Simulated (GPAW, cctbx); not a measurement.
# What bonds do to a routine refinement of MgO

MgO (space group Fm3̄m, No. 225), with a = 4.251 Å. X-ray intensities were simulated from a density by PBE in GPAW (a 550 eV cutoff and 8 × 8 × 8 k-points), with known thermal motion and noise (60,000 counts for the strongest reflection, and 1 % on top), and then refined in cctbx with spherical atoms, as is usual. The goodness of fit tells how far the misfit exceeds the noise, for three ranges of the data; d is the spacing of the reflecting planes.

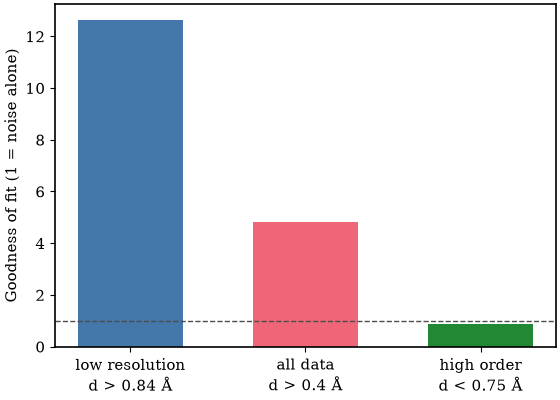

With the low-resolution data alone the goodness of fit is 12.6, with the high-order data 0.9. Electrons moved by bonding scatter mostly to low angles, and spherical atoms can't follow them there. In all three fits the displacement parameters stay within 5 % or three standard uncertainties of the true ones.

| data | unique reflections | goodness of fit | R1 (%) |
| --- | --- | --- | --- |
| low resolution | 9 | 12.61 | 1.45 |
| all data | 52 | 4.82 | 0.78 |
| high order | 40 | 0.87 | 0.28 |

Wall times of the underlying runs (MgO), on shared hosts:

| program | run | level | atoms | k-mesh | cutoff | hardware | runs | wall time |
| --- | --- | --- | --- | --- | --- | --- | --- | --- |
| GPAW | SCF and density | PBE | 2 | 8×8×8 | 550 eV | 4 MPI ranks of Arm Neoverse V2 | 1 | 4.2 s |
| cctbx | simulated reflections | – | – | – | – | 1 thread of Arm Neoverse V2 | 1 | 0.17 s |
| cctbx | refinement | – | – | – | – | 1 thread of Arm Neoverse V2 | 3 | 0.22 to 0.25 s each |

Each time is that of one step. Some steps read the files of earlier runs, which need not all be listed here.
